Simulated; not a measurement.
## Two runs on C$_{2}$Cl$_{2}$N$_{2}$S$_{2}$Si

System: C$_{2}$Cl$_{2}$N$_{2}$S$_{2}$Si (Si(NCS)2Cl2), multiplicity 3.
Method of run 1: UKS r2SCAN-D4/def2-TZVP.

The geometry comes from this level: r2SCAN-D4/def2-SVP. Text and figures count atoms from 1; the logs count them from 0 in places.

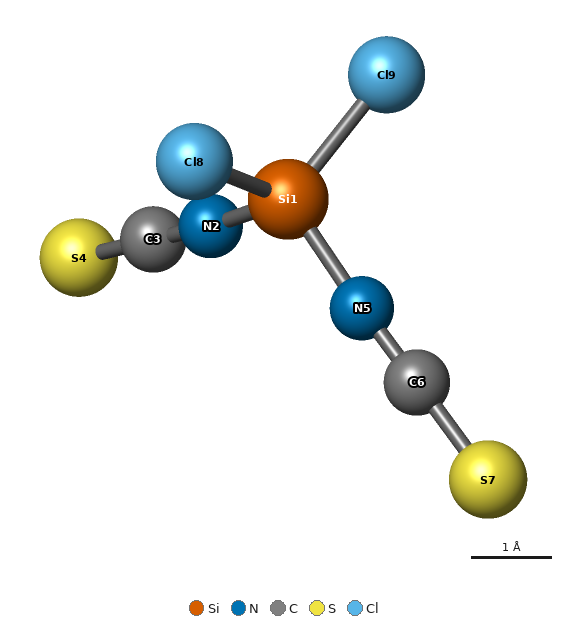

**Figure 1.** The input geometry (ball-and-stick view, seen at a tilt; atoms are numbered from 1 in the order of the input). Bond lengths as drawn: Cl–Si 2.04 Å, C–N 1.20 Å, C–S 1.57 Å and N–Si 1.70 Å.

Input file, run 1:
```yaml
crystal:
  periodic: [false, false, false]
  atoms:
    - {symbol: Si, position_ang: [-0.702548, -0.002392, -0.501404]}
    - {symbol: N, position_ang: [-0.702593, -0.025655, 1.193599]}
    - {symbol: C, position_ang: [-0.780257, -0.041626, 2.395570]}
    - {symbol: S, position_ang: [-0.870359, -0.062330, 3.960551]}
    - {symbol: N, position_ang: [0.900370, 0.027242, -1.052206]}
    - {symbol: C, position_ang: [2.011670, 0.046222, -1.516619]}
    - {symbol: S, position_ang: [3.462196, 0.070997, -2.110821]}
    - {symbol: Cl, position_ang: [-1.682349, 1.662304, -1.161335]}
    - {symbol: Cl, position_ang: [-1.636120, -1.674772, -1.207344]}
basis:
  gaussian: {orbitals: def2-TZVP, initial_orbitals: start.molden}
magnetization: {spin_polarized: true, initial_magnetization: 2}
hamiltonian: {xc: r2scan, dispersion: d4}
scf: {omitted_lower_state_checks: [starts]}
output: {orbitals: {seedname: orbitals}}
```

Command:
```bash
dft run in.yaml --threads 2 --pin off --events-out ev --progress --plain --max-ram 32768MiB --backend cuda --devices 0, --max-vram 18GiB
```

Hardware: 2 CPU threads, shared host.

Output (run 1):
```
Functional definition: r2SCAN
  parameter k0 = 0.174
  parameter k1 = 0.065
  parameter a1 = 4.9479
  exchange = r2scan_x(k0 = k0, k1 = k1, a1 = a1)
  correlation = r2scan_c
these checks for a lower state are left out or cut short: starts
1956 factors; their error is unknown
mean field evaluation 1: about -59645.4124 eV, gradient 9.0e0 eV
mean field evaluation 2: about -59645.4955 eV, gradient 2.1e-1 eV
mean field evaluation 4: about -59645.4820 eV, gradient 9.1e-2 eV
mean field evaluation 8: about -59645.4783 eV, gradient 1.0e0 eV
mean field evaluation 16: about -59645.4889 eV, gradient 4.6e-1 eV
mean field evaluation 32: about -59645.4908 eV, gradient 2.7e-5 eV
mean field -59645.49084126 eV, -2191.9313592506 hartree, gradient 8.1e-6 eV, S^2 2.009073; 0 other end points of the search recorded, 0 dependent functions left out
reference -59645.49085659 eV, -2191.9313598138 hartree; 54, 52 occupied and 255, 257 virtual orbitals, 1956 factors
Total energy: -59645.60544066 eV, -2191.9355707009 hartree
Checks for a lower state left out: starts
```

The input of run 2 differs as follows (lines with − go, lines with + come):
```diff
-magnetization: {spin_polarized: true, initial_magnetization: 2}
```

How does run 2 compare with run 1?

With the same method and basis, run 2 lies 98.1 kcal/mol lower. The HOMO goes from −3.02 to −7.10 eV. The LUMO goes from −6.46 to −2.35 eV. Where the LUMO lies below the HOMO, the two belong to different spins, or the levels aren't filled from the bottom.

Output (run 2):
```
Functional definition: r2SCAN
  parameter k0 = 0.174
  parameter k1 = 0.065
  parameter a1 = 4.9479
  exchange = r2scan_x(k0 = k0, k1 = k1, a1 = a1)
  correlation = r2scan_c
these checks for a lower state are left out or cut short: starts
1956 factors; their error is unknown
mean field evaluation 1: about -59649.7000 eV, gradient 1.3e1 eV
mean field evaluation 2: about -59649.7633 eV, gradient 1.2e-1 eV
mean field evaluation 4: about -59649.7445 eV, gradient 2.6e-4 eV
mean field -59649.74453383 eV, -2192.0876795692 hartree, gradient 1.1e-5 eV, S^2 0.000000; 0 other end points of the search recorded, 0 dependent functions left out
reference -59649.74454697 eV, -2192.0876800520 hartree; 53, 53 occupied and 256, 256 virtual orbitals, 1956 factors
Total energy: -59649.85913104 eV, -2192.0918909392 hartree
Checks for a lower state left out: starts
```

The two runs side by side:

```tsv
quantity	run 1	run 2
outcome	converged	converged
total energy (hartree)	−2191.935571	−2192.091891
HOMO (eV)	−3.02	−7.10
LUMO (eV)	−6.46	−2.35
⟨S²⟩	2.009	–
basis functions	309	309
wall time (shared host)	14 s	4.9 s
```

Hardware for the timed runs behind this: one NVIDIA H100 GPU, with 2 threads of AMD EPYC 7R13. The machines and some GPUs were shared with other jobs. The program was a development build.
